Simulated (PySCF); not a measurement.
**SO₂F₂: excited-state calculation**

- system: SO₂F₂, SMILES O=S(=O)(F)F
- method: CIS/6-31G*, RHF (PySCF 2.14.0)

The run did not end well. The geometry comes from this level: PBE0-D4/def2-TZVP.

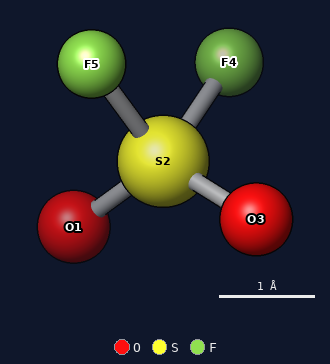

The structure as given in the input (ball-and-stick view, seen at a tilt; atoms are numbered from 1 in the order of the input). Bond lengths as drawn: F–S 1.54 Å and O–S 1.40 Å.

Input file (input.py)
```python
from pyscf import gto, scf, tdscf

molecule = gto.M(
    atom='''
O   -0.388200  -0.151100   1.421700
S    0.070900  -0.096900   0.095900
O    1.129600  -0.862200  -0.418700
F   -1.140900  -0.267600  -0.837400
F    0.328600   1.377800  -0.261400
''',
    max_memory=40,
    spin=0,
    basis='6-31g*',
    verbose=3,
)

mf = scf.RHF(molecule)
mf.conv_tol = 1e-08
mf.max_cycle = 60
mf.direct_scf_tol = 1e-08
mf.kernel()

energy = mf.e_tot
print('Final energy', energy)

td = tdscf.TDA(mf)
td.nstates = 3
td.kernel()
td.analyze()
roots = td.e * 27.211386
osc = td.oscillator_strength()
print('state   eV      nm      f')
for i, (w, f) in enumerate(zip(roots, osc), 1):
    print('%3d %9.4f %8.1f %9.5f' % (i, w, 1239.842 / w, f))
```

Run on 1 thread of Arm Neoverse V1, 24 GiB of memory available, shared host.

Launch command:
```bash
OMP_NUM_THREADS=1 python input.py
```

The program's output
```
SCF not converged.
SCF energy = -746.018392874422
Final energy -746.0183928744223

WARN: Ground state SCF is not converged

Excitation energies (eV)
[10.93735693 11.07747418 11.2195158 ]

** Singlet excitation energies and oscillator strengths **
state   eV      nm      f
  1   10.9374    113.4   0.01085
  2   11.0775    111.9   0.00000
  3   11.2195    110.5   0.00000
```

Outcome

- outcome: not converged
- total energy: −746.018393 hartree
- basis functions: 74
- HOMO of the SCF reference: −14.98 eV
- LUMO of the SCF reference: 5.37 eV
- lowest excitation: 10.94 eV
- wall time: 15 s
- peak memory: 0.12 GiB

What went wrong

The run did not converge. Its last values aren't those of a finished run.
